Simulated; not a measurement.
# CoSi2/ZnS/CoSi2: the effect of an inserted layer, part 2 of 6

The clean CoSi2/ZnS/CoSi2 junction against two with a changed interface. Both electrodes are CoSi2 fluorite(111); the barrier is ZnS wurtzite(0001) (whole bilayers). In the first transport cell, after relaxation, the nearest pair of electrode and barrier is Si–S at 2.33 Å, along the normal, at the lower face and Si–Zn at 2.50 Å, along the normal, at the upper one. Added layers are forced onto the same net, whatever their own spacing. All share a net of side 3.79 Å, which strains the lower electrode by +0.0 % and the barrier by -1.6 %, against typed lattice constants near PBE's. The first steps treat the bulk electrodes alone.

PBE DFT, plane waves, PAW files (the session's first sound run).

So far. Step 2 (Layer spacing of the electrode): Little changed from the start: no atom moved by 0.005 Å and no cell edge by 0.1 %.

## (3) Relaxing the interfaces, 12 atoms

System of this step: CoSi2/ZnS/CoSi2. The cell holds 12 atoms: 6 Si, 2 Co, 2 S and 2 Zn. Its edges and angles: a = 3.790 Å, b = 3.790 Å, c = 30.753 Å, α = 90.0°, β = 90.0°, γ = 120.0°. Vacuum lies along c.

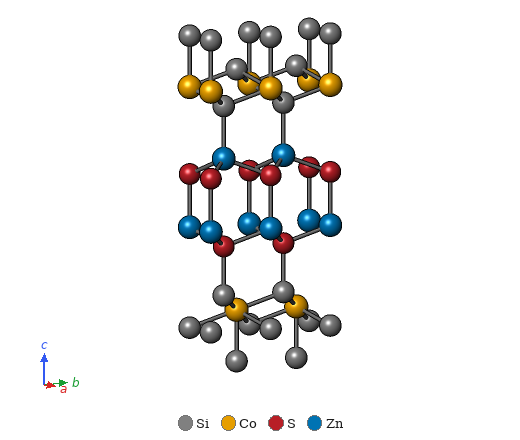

The cell of this step (silicon grey, cobalt orange, sulfur red, zinc blue). Bonds to atoms that aren't drawn are left out. 1×2×1 cells are drawn. Some periodic images of atoms are drawn too.

Tunnelling depends exponentially on distance, so the interfaces are relaxed first. A short slab in vacuum serves: only the barrier and the layers next to it are taken over, and later cells can add or drop layers in the barrier's middle. The dipole correction removes the field that unlike faces would set up across the vacuum.

input.yaml

```yaml
crystal:
  lattice:
    - [3.79, 0.0, 0.0]
    - [-1.895, 3.2822362803, 0.0]
    - [0.0, 0.0, 30.7533155019]
  atoms:
    - { symbol: Si, position: [0.33333333, 0.66666667, 0.2601345536] }
    - { symbol: Si, position: [0.0, 0.0, 0.3104486445] }
    - { symbol: Co, position: [0.33333333, 0.66666667, 0.33560569] }
    - { symbol: Si, position: [0.66666667, 0.33333333, 0.3607627354] }
    - { symbol: S, position: [0.66666667, 0.33333333, 0.4326249059] }
    - { symbol: Zn, position: [0.0, 0.0, 0.4581375005] }
    - { symbol: S, position: [0.0, 0.0, 0.5363346402] }
    - { symbol: Zn, position: [0.66666667, 0.33333333, 0.5618472349] }
    - { symbol: Si, position: [0.66666667, 0.33333333, 0.6392372646] }
    - { symbol: Co, position: [0.0, 0.0, 0.66439431] }
    - { symbol: Si, position: [0.33333333, 0.66666667, 0.6895513555] }
    - { symbol: Si, position: [0.0, 0.0, 0.7398654464] }
kpoints:
  mp_grid: { grid: [8, 8, 1] }
scf:
  occupations: { method: fermi_dirac, width: 0.1 }
  max_iter: 150
hamiltonian:
  xc: pbe
efield:
  axis: 3
  dipole_correction: true
relax:
  f_tol: 0.04
  max_steps: 60
output:
  forces: true
```

Run with:

```console
> dft run input.yaml --threads 8 --pin off --max-ram 24576MiB --backend cpu --events-out ev --progress --plain --runs-dir out
```

Numbers of over 12 decimals in the logs are rounded to 6 here.

Output:

```text
[...]
Crystal: 12 atoms, lattice volume = 382.561 Å³
Basis set: ecut = 420 eV, 7519 PW (Γ), exchange–correlation on 54×54×432 points (8 copies of the dense FFT grid, shifted against one another)
Bands: 59, of which v1, the nominal top of the filled ones, is band 47 counted from 1 (46 counted from 0)
Symmetry: 6 space group operations
[...]
k-points: 10 of 64 (time reversal used)
[...]
SCF iter   1: F=—  HF=-22510.436282 eV  |F-HF|=—  |Δ(HF+E_count)|=         —  Δρ=8.74e-3  dr2=3.91e0  ethr=1.77e-3  p=0.049 e·Å  D=2.31e-2 V/Å  ΔV_dip=-0.71 eV  dr2_dipole=3.23e0  V_vac-E_F(+/−)=4.58/5.29 eV  ⟨swp⟩=10.1  Hψ=3213  notcnv=0  defer=3
efield: sawtooth ramp at fractional position 0.9500 (placed from the atoms, in the widest stretch of the axis that holds none; the zero of the levels goes with the place), width 0.1000; the density the first Hamiltonian is built on has a dipole p = 0.049 e·Å; the dipole correction subtracts the counter field D = 2.31e-2 V/Å, which shifts the + side's vacuum level by -0.71 eV against the − side's; the planar-averaged density in the ramp window peaks in size at 4.1e-5 e/Å³
[...]
SCF iter   2: F=—  HF=-22510.398683 eV  |F-HF|=—  |Δ(HF+E_count)|=   3.76e-2  Δρ=1.00e-2  dr2=3.31e-1  ethr=1.77e-3  p=0.034 e·Å  D=1.62e-2 V/Å  ΔV_dip=-0.50 eV  dr2_dipole=3.12e-3  V_vac-E_F(+/−)=4.86/5.36 eV  ⟨swp⟩=2.2  Hψ=771  notcnv=0  defer=15
[...]
SCF iter   7: F=-22510.380796 eV  HF=-22510.380812 eV  |F-HF|=1.54e-5  |Δ(HF+E_count)|=   9.63e-6  Δρ=6.61e-5  dr2=2.60e-5  ethr=4.26e-8  p=0.027 e·Å  D=1.28e-2 V/Å  ΔV_dip=-0.39 eV  dr2_dipole=1.89e-8  V_vac-E_F(+/−)=4.96/5.36 eV  ⟨swp⟩=3.8  Hψ=2484  notcnv=0
SCF 1 converged in 7 iterations: F = -22510.380796 eV  dr2 = 2.60e-5
[...]
relax step   1: F+E_penalty+E_count = -22510.38079644 eV  Δ(F+E_penalty+E_count) = +0.000e0 eV  max|allowed force component| = 1.266e0 eV/Å  Δτ_max = 0.0000 Å  (7 SCF iters, dr2 threshold 4.00e-5 eV, accepted)
[...]
SCF iter   1: F=—  HF=-22510.639971 eV  |F-HF|=—  |Δ(HF+E_count)|=         —  Δρ=8.40e-3  dr2=5.51e-1  ethr=5.91e-4  p=0.027 e·Å  D=1.28e-2 V/Å  ΔV_dip=-0.39 eV  dr2_dipole=1.75e-2  V_vac-E_F(+/−)=4.93/5.32 eV  ⟨swp⟩=1.3  Hψ=2240  notcnv=0  defer=17
efield: sawtooth ramp at fractional position 0.9500 (handed on by an earlier solve), width 0.1000; the density the first Hamiltonian is built on has a dipole p = 0.027 e·Å; the dipole correction subtracts the counter field D = 1.28e-2 V/Å, which shifts the + side's vacuum level by -0.39 eV against the − side's; the planar-averaged density in the ramp window peaks in size at 5.8e-6 e/Å³
[...]
SCF iter   2: F=—  HF=-22510.606437 eV  |F-HF|=—  |Δ(HF+E_count)|=   3.35e-2  Δρ=5.57e-3  dr2=1.42e-1  ethr=5.86e-4  p=0.029 e·Å  D=1.38e-2 V/Å  ΔV_dip=-0.42 eV  dr2_dipole=2.36e-3  V_vac-E_F(+/−)=4.88/5.30 eV  ⟨swp⟩=2.9  Hψ=970  notcnv=0  defer=18
[...]
SCF iter   8: F=-22510.579837 eV  HF=-22510.579843 eV  |F-HF|=5.20e-6  |Δ(HF+E_count)|=   1.85e-6  Δρ=2.30e-5  dr2=7.67e-6  ethr=1.06e-7  p=0.033 e·Å  D=1.54e-2 V/Å  ΔV_dip=-0.47 eV  dr2_dipole=3.28e-6  V_vac-E_F(+/−)=4.93/5.40 eV  ⟨swp⟩=3.7  Hψ=2158  notcnv=0
SCF 2 converged in 8 iterations: F = -22510.579837 eV  dr2 = 7.67e-6
relax step   2: F+E_penalty+E_count = -22510.57983738 eV  Δ(F+E_penalty+E_count) = -1.990e-1 eV  max|allowed force component| = 6.041e-1 eV/Å  Δτ_max = 0.1234 Å  (8 SCF iters, dr2 threshold 1.00e-4 eV, accepted)
SCF iter   1: F=—  HF=-22510.672953 eV  |F-HF|=—  |Δ(HF+E_count)|=         —  Δρ=6.48e-3  dr2=2.57e-1  ethr=2.58e-3  p=0.033 e·Å  D=1.54e-2 V/Å  ΔV_dip=-0.47 eV  dr2_dipole=1.37e-3  V_vac-E_F(+/−)=4.90/5.38 eV  ⟨swp⟩=3.9  Hψ=1441  notcnv=0  defer=19
[...]
SCF iter   8: F=-22510.642944 eV  HF=-22510.642940 eV  |F-HF|=3.55e-6  |Δ(HF+E_count)|=   6.48e-6  Δρ=1.65e-5  dr2=1.47e-6  ethr=2.43e-8  p=0.040 e·Å  D=1.87e-2 V/Å  ΔV_dip=-0.57 eV  dr2_dipole=6.17e-7  V_vac-E_F(+/−)=4.88/5.45 eV  ⟨swp⟩=5.0  Hψ=2098  notcnv=0
SCF 3 converged in 8 iterations: F = -22510.642944 eV  dr2 = 1.47e-6
relax step   3: F+E_penalty+E_count = -22510.64294365 eV  Δ(F+E_penalty+E_count) = -6.311e-2 eV  max|allowed force component| = 1.118e-1 eV/Å  Δτ_max = 0.0843 Å  (8 SCF iters, dr2 threshold 2.28e-5 eV, accepted)
[...]
relax step   4: F+E_penalty+E_count = -22510.64541771 eV  Δ(F+E_penalty+E_count) = -2.474e-3 eV  max|allowed force component| = 4.994e-2 eV/Å  Δτ_max = 0.0153 Å  (8 SCF iters, accepted)
SCF iter   1: F=—  HF=-22510.646895 eV  |F-HF|=—  |Δ(HF+E_count)|=         —  Δρ=9.08e-4  dr2=9.23e-3  ethr=6.62e-5  p=0.039 e·Å  D=1.83e-2 V/Å  ΔV_dip=-0.56 eV  dr2_dipole=5.59e-3  V_vac-E_F(+/−)=4.88/5.44 eV  ⟨swp⟩=2.0  Hψ=1232  notcnv=0  defer=16
[...]
SCF iter  10: F=-22510.646183 eV  HF=-22510.646183 eV  |F-HF|=1.70e-9  |Δ(HF+E_count)|=   1.85e-8  Δρ=5.20e-7  dr2=2.02e-9  ethr=1.06e-10  p=0.039 e·Å  D=1.84e-2 V/Å  ΔV_dip=-0.57 eV  dr2_dipole=4.43e-10  V_vac-E_F(+/−)=4.88/5.44 eV  ⟨swp⟩=4.0  Hψ=1690  notcnv=0
SCF 5 converged in 10 iterations: F = -22510.646183 eV  dr2 = 2.02e-9
relax step   5: F+E_penalty+E_count = -22510.64618307 eV  Δ(F+E_penalty+E_count) = -7.654e-4 eV  max|allowed force component| = 3.342e-2 eV/Å  Δτ_max = 0.0211 Å  (10 SCF iters, accepted)
SCF converged after 10 iterations
Free energy (F): -22510.646183 eV
[...]
Internal energy: -22510.476331 eV  (E = F + TS)
E sigma→0 (E₀):  -22510.561257 eV
Entropy (-TS):   -0.169852 eV (-14.154 meV/atom)
Fermi energy:    2.273792 eV
Dipole field:    D = 0.018353 V/Å  (p = 0.038802 e·Å, saw-weighted, corrected)
Work function:   Φ+ = 4.8776 eV   Φ− = 5.4420 eV
Levels:          The Fermi level and band energies are counted from a zero that moves with the ramp; work functions are not
[...]
--- Forces (eV/Å), atoms counted from 1 ---
  atom   1  Si     0.00000000     0.00000000     0.00497008
  atom   2  Si     0.00000000     0.00000000    -0.00268721
  atom   3  Co     0.00000000     0.00000000     0.02886300
  atom   4  Si     0.00000000    -0.00000000    -0.03341592
  atom   5  S      0.00000000    -0.00000000    -0.00620709
  atom   6  Zn     0.00000000     0.00000000     0.00489174
  atom   7  S      0.00000000     0.00000000     0.00049020
  atom   8  Zn     0.00000000    -0.00000000     0.00237937
  atom   9  Si     0.00000000     0.00000000    -0.02310116
  atom  10  Co     0.00000000     0.00000000     0.03158929
  atom  11  Si    -0.00000000     0.00000000    -0.01736553
  atom  12  Si     0.00000000    -0.00000000     0.00958266
  max |Σ_I F_I| component: 1.06e-5 eV/Å
--- Relaxed structure (5 steps of the walk, 5 accepted, 0 SCFs on fresh bases) ---
  F+E_penalty+E_count = -22510.64618307 eV   max|allowed force component| = 3.342e-2 eV/Å
  atoms:
    - { symbol: Si, position: [0.333333, 0.666667, 0.256508] }
    - { symbol: Si, position: [-3.4225552064733864e-17, 9.251858555775973e-18, 0.307338] }
    - { symbol: Co, position: [0.333333, 0.666667, 0.329115] }
    - { symbol: Si, position: [0.666667, 0.333333, 0.357435] }
    - { symbol: S, position: [0.666667, 0.333333, 0.433078] }
    - { symbol: Zn, position: [-2.6272808625449025e-17, 9.251858555775973e-18, 0.460323] }
    - { symbol: S, position: [-2.937168332556515e-17, 9.251858555775967e-18, 0.536456] }
    - { symbol: Zn, position: [0.666667, 0.333333, 0.564755] }
    - { symbol: Si, position: [0.666667, 0.333333, 0.645977] }
    - { symbol: Co, position: [-2.7637844666031635e-17, 9.251858555775631e-18, 0.665671] }
    - { symbol: Si, position: [0.333333, 0.666667, 0.693544] }
    - { symbol: Si, position: [-3.1237001308478463e-17, 9.251858555775625e-18, 0.738745] }
```

Elapsed: 20 s, on 8 threads of Intel Xeon Platinum 8259CL at 2.50GHz (Skylake/Cascade Lake), shared host; peak memory 1.3 GiB; 2.3 min of CPU time.

Relaxation path:

```tsv
step	energy less that of the first step (eV)	largest force component (eV/Å)
1	0.0000	1.2658
2	-0.1990	0.6041
3	-0.2621	0.1118
4	-0.2646	0.0499
5	-0.2654	0.0334
```

Forces are held to the 6 operations that the run works with; a distortion that breaks them can't arise in this run.

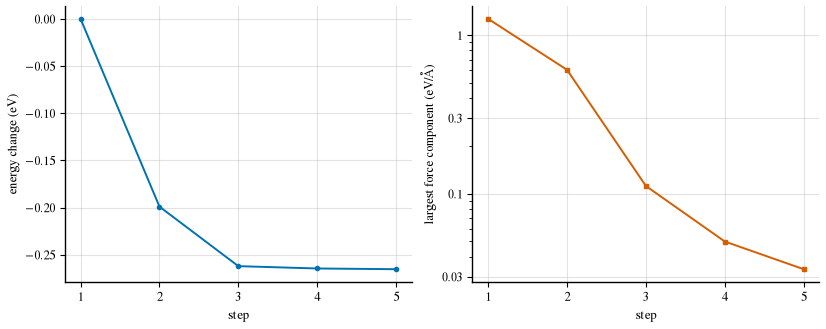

Energy and largest force along the relaxation.

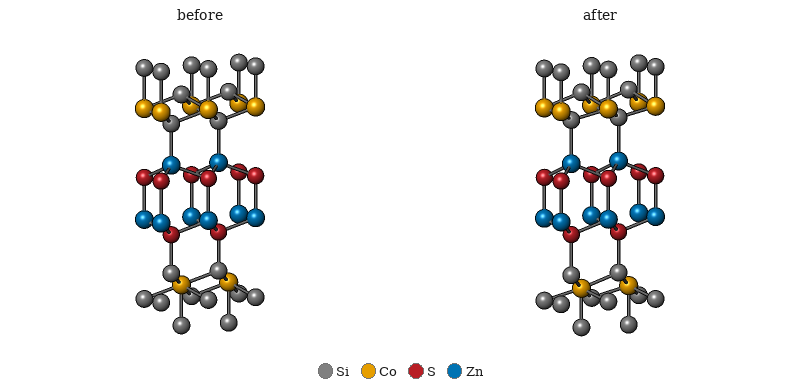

The structure before and after the relaxation, drawn at the same scale. Bonds to atoms that aren't drawn are left out.

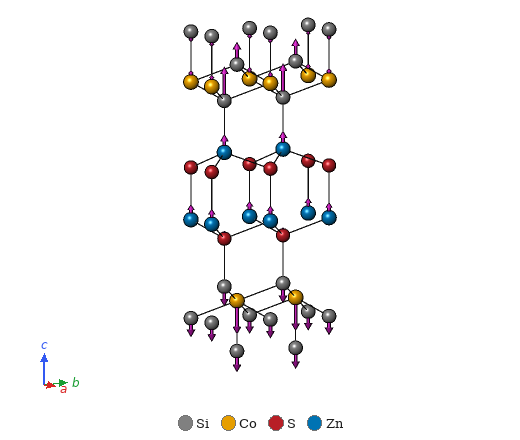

Displacements in the relaxation, exaggerated; the longest in the cell stands for 0.21 Å. Bonds to atoms that aren't drawn are left out. 1×2×1 cells are drawn. Some periodic images of atoms are drawn too.

The atoms that moved most (Å):

```tsv
atom	dx	dy	dz	length
Si9	0.000	0.000	0.207	0.207
Co3	0.000	0.000	-0.200	0.200
Si11	0.000	0.000	0.123	0.123
Si1	0.000	0.000	-0.112	0.112
Si4	0.000	0.000	-0.102	0.102
Si2	0.000	0.000	-0.096	0.096
Zn8	0.000	0.000	0.089	0.089
Zn6	0.000	0.000	0.067	0.067
```

Numbers from this step:

| Property | Result |
| --- | --- |
| free energy | -22510.6462 eV |
| Fermi energy | 2.274 eV |
| work function, upper face | 4.878 eV |
| work function, lower face | 5.442 eV |
| dipole moment | 0.03880 e·Å |
| dipole field | 0.01835 V/Å |

The largest force component on a free atom ends at 0.033 eV/Å. The work functions of the outer faces are 5.44 and 4.88 eV.

(Part 2 of 6 ends here.)

[Logs are printed without paths, hosts, clocks, repeated set-up lines and the standing remarks that a program may print on its own settings, such as how far it seeks lower states.]

[Hosts, paths, dates, database ids (printed as entryN), source tags and the programs' standing remarks are cut or masked in the printed files.]
